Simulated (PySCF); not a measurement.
# Excited-state calculation of C2H6FPSi

The run: excited-state calculation of C2H6FPSi. Method and program: CIS/def2-SVP, RHF (PySCF 2.14.0).

The geometry comes from this level: GFN2-xTB.

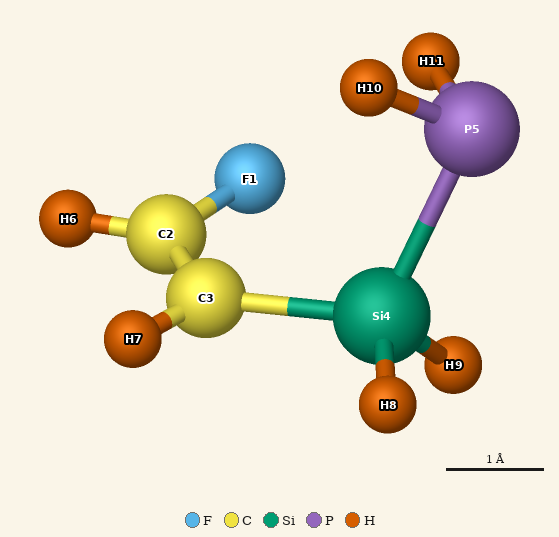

*The structure (ball-and-stick view, seen at a tilt; atoms are numbered from 1 in the order of the input).*

Bond lengths as drawn: C–C 1.32 Å, C–F 1.35 Å, C–H 1.08 Å, C–Si 1.89 Å, H–P 1.38 to 1.39 Å, H–Si 1.46 to 1.47 Å and P–Si 2.25 Å.

## Input file (job.py)
```python
from pyscf import gto, tdscf

system = gto.Mole()
system.atom = [
    ('F', (-1.228120, 1.695750, 0.384030)),
    ('C', (-0.015200, 1.526720, 0.942690)),
    ('C', (0.581470, 0.349490, 0.948750)),
    ('Si', (-0.173300, -1.201590, 0.168510)),
    ('P', (-0.292860, -1.069720, -2.070130)),
    ('H', (0.357450, 2.457100, 1.351520)),
    ('H', (1.555730, 0.301740, 1.409470)),
    ('H', (0.702980, -2.324420, 0.514900)),
    ('H', (-1.531840, -1.393280, 0.678030)),
    ('H', (0.961360, -0.504970, -2.238370)),
    ('H', (-0.917680, 0.163180, -2.089400)),
]
system.basis = 'def2-svp'
system.charge = 0
system.max_memory = 1860
system.verbose = 3
system.spin = 0
system.build()

myscf = system.RHF()
myscf.conv_tol = 1e-10
myscf.kernel()
if not myscf.converged:
    myscf = myscf.newton().run(myscf.mo_coeff, myscf.mo_occ)

energy = myscf.e_tot
print('E = %.10f Eh' % energy)

td = tdscf.TDA(myscf)
td.nstates = 1
td.kernel()
td.analyze()
roots = td.e * 27.211386
osc = td.oscillator_strength()
print('state   eV      nm      f')
for i, (w, f) in enumerate(zip(roots, osc), 1):
    print('%3d %9.4f %8.1f %9.5f' % (i, w, 1239.842 / w, f))
```

Launch command:
```bash
OMP_NUM_THREADS=1 python job.py
```

## The program's output
```
converged SCF energy = -807.976268009836
E = -807.9762680098 Eh
Excitation energies (eV)
[7.41431122]

** Singlet excitation energies and oscillator strengths **
state   eV      nm      f
  1    7.4143    167.2   0.25958
```

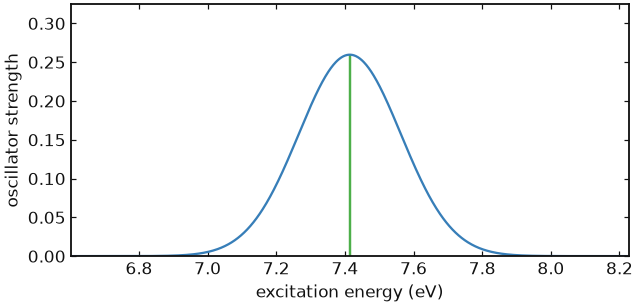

*Computed excitations as sticks (degenerate states added up, dark ones marked on the axis), with a Gaussian envelope of 0.35 eV full width at half maximum, scaled to the tallest.*

Of the 1 states the lowest lies at 7.41 eV (f = 0.260); the strongest line is at 7.41 eV, or 167 nm (f = 0.260).

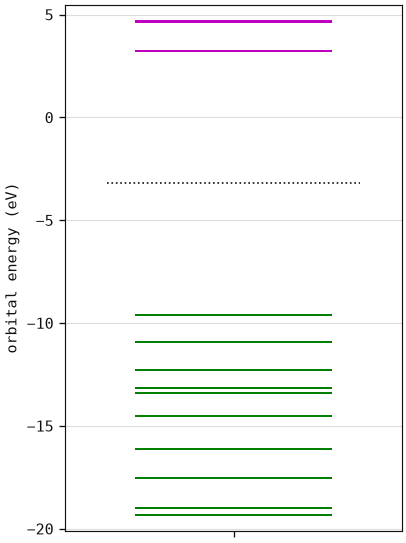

*Orbital energies near the frontier (SCF reference); the dotted line parts filled from empty levels, and levels within 0.02 eV of each other stand side by side.*

Highest filled −9.61 eV, lowest empty 3.24 eV, 12.85 eV apart.

## Results in brief

- outcome: converged
- total energy: −807.976268 hartree
- basis functions: 108
- HOMO of the SCF reference: −9.61 eV
- LUMO of the SCF reference: 3.24 eV
- lowest excitation: 7.41 eV
- hardware: 1 thread of Arm Neoverse V1, 24 GiB of memory available, shared host
- wall time: 26 s
- peak memory: 0.28 GiB
